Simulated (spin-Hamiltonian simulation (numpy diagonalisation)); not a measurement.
# Energy levels of Eu²⁺ in a magnetic field

Levels of a spin Hamiltonian for Eu²⁺ with the field along x. Spin S = 7/2; g = 1.9951; D = −140 MHz; E = −33.7 MHz.

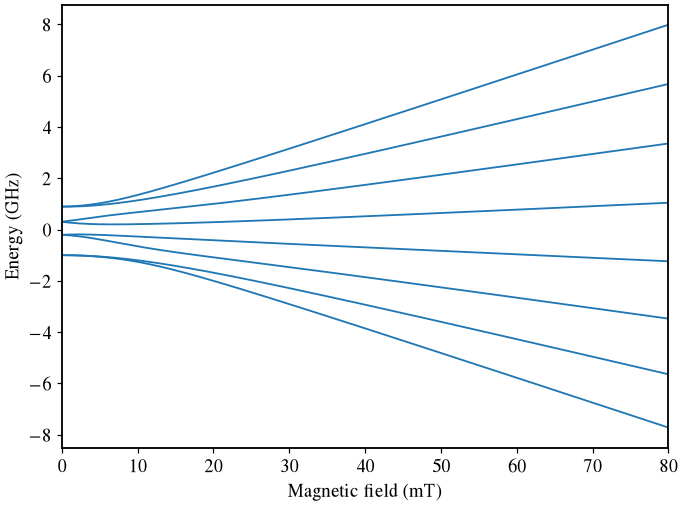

The diagram has 8 levels: 2S + 1 = 8 for the electron spin; the nucleus is left out. At zero field they fall into four groups between 0 and 1890 MHz above the lowest. The splitting is the zero-field splitting of the electron spin. No allowed transition of 9.8 GHz occurs in this range of field. Levels 2 and 3, counted from below, come closest at 13.0 mT, where 525 MHz still part them. Levels 4 and 5, counted from below, come closest at 4.3 mT, where 410 MHz still part them.

Unless a measurement is named, the values are calculated.
